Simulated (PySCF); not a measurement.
MgSb (charge +1, triplet)

```yaml
atoms:
  - { symbol: Mg, position_ang: [0.0000, 0.0000, -2.3039] }
  - { symbol: Sb, position_ang: [0.0000, 0.0000, 0.4571] }
```

⟨S²⟩ = 2.06, above the pure value of 2.00; core potentials replace the inner electrons of Sb.

Computed with PySCF, PBE0/aug-cc-pVDZ(-PP), non-relativistic Hamiltonian with scalar-relativistic core potentials where named, at a bond length of 2.761 Å.

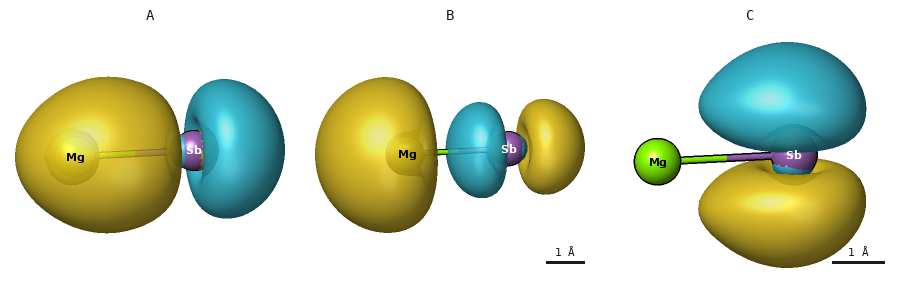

Figure 1. Three frontier α-spin orbitals, each drawn at the value that holds 80 % of its norm (yellow and cyan are the two phases), in no order; of a degenerate pair one member is drawn.

Question: Label each orbital by symmetry, say whether it is occupied, and order them by energy.

Answer: Orbital A: σ, occupied in this spin, −12.42 eV; shared between the atoms (Mg 40 %, Sb 60 %).
Orbital C: π, occupied in this spin, −11.26 eV; mainly on Sb (95 %).
Orbital B: σ, empty in this spin, −8.14 eV; mainly on Mg (80 %).

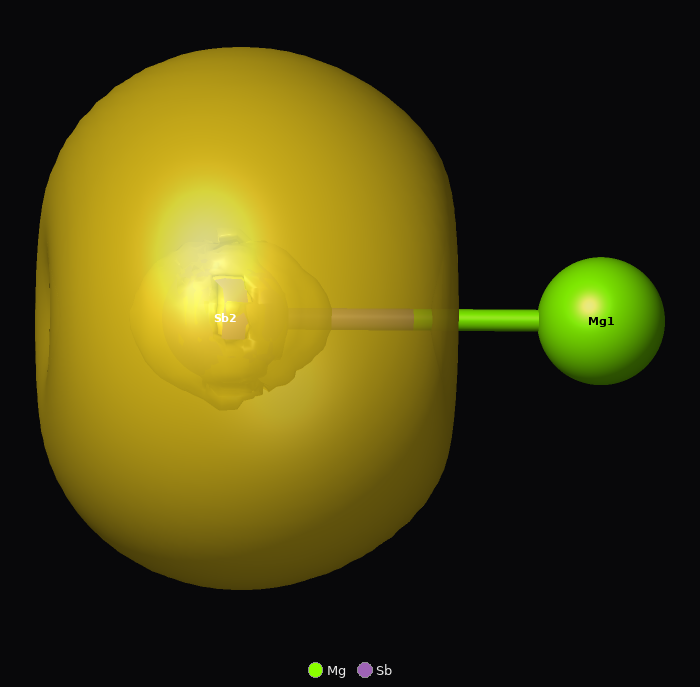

Figure 2. Isosurfaces of the spin density at +0.02 (yellow) and −0.02 e/Å³ (cyan), seen from one side.

Question: Which atoms carry the spin?

Answer: The unpaired spin (2 electrons) lies mostly on Sb2 (about 2.0), in electrons by Hirshfeld's partition.

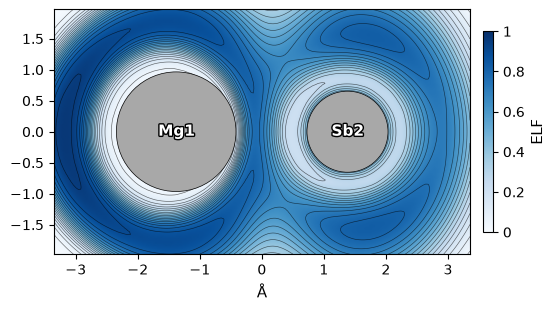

Figure 3. Electron localisation function on a plane that holds the molecular axis. Grey discs cover the atomic cores.

Question: Interpret the plot.

Answer: Atoms in the plane: Mg and Sb.
Mg–Sb (2.76 Å): the ELF peaks at about 0.75 in the valence shell of Sb, 1.5 Å from its nucleus, and drops to about 0.20 between the two atoms.
The ELF also peaks beside Sb2, away from the bonds: non-bonding electrons, paired or unpaired.
